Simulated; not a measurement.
RaBr4 (slab)

```yaml
crystal:
  lattice:
    - [5.09317, 0.00000, 0.00000]
    - [-2.54659, 4.41082, 0.00000]
    - [0.00000, 0.00000, 23.47674]
  atoms:
    - { symbol: Br, position: [0.33333, 0.66667, 0.41665] }
    - { symbol: Br, position: [0.66667, 0.33333, 0.41672] }
    - { symbol: Ra, position: [0.00000, 0.00000, 0.50000] }
    - { symbol: Br, position: [0.33333, 0.66667, 0.58328] }
    - { symbol: Br, position: [0.66667, 0.33333, 0.58335] }
```

Built by placing these elements on a known structure type.

Method: DFT PBE+D3(BJ), spin-orbit coupling, plane waves, PAW.

### What can the converged electron localisation function tell about the bonding?

Ra–Br (3.53 Å): the ELF is about 0.10 at the midpoint (no shared electron pair shows on this line).

### Does the calculation give a band gap?

It is metallic or semimetallic at this level of theory: no gap opens.

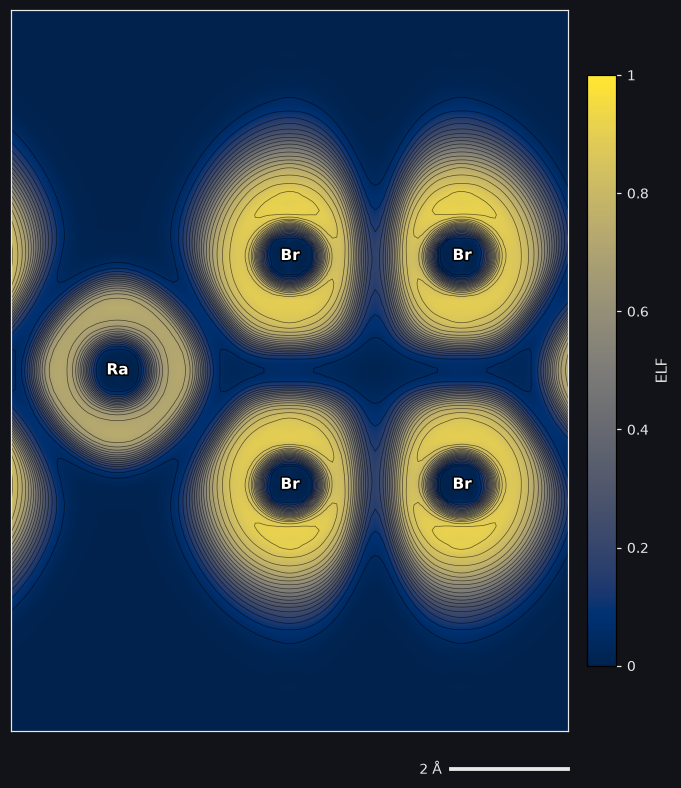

Computed electron localisation function on the (110) plane of the calculation cell, a cut from vacuum to vacuum. 

Core electrons are frozen (PAW), and the valence fields are smoothed inside the atomic spheres.

The PBE+D3(BJ) single point with spin-orbit coupling behind this (5 atoms in its input) took 11 min of wall time on 2 threads of Arm Neoverse V2, with a peak memory of 3.9 GiB. Command: `dft run input.yaml --threads 2 --pin off --max-ram 4096MiB --backend cpu --events-out ev --progress --plain --runs-dir out`. The host was shared with other jobs. The program was a development build.
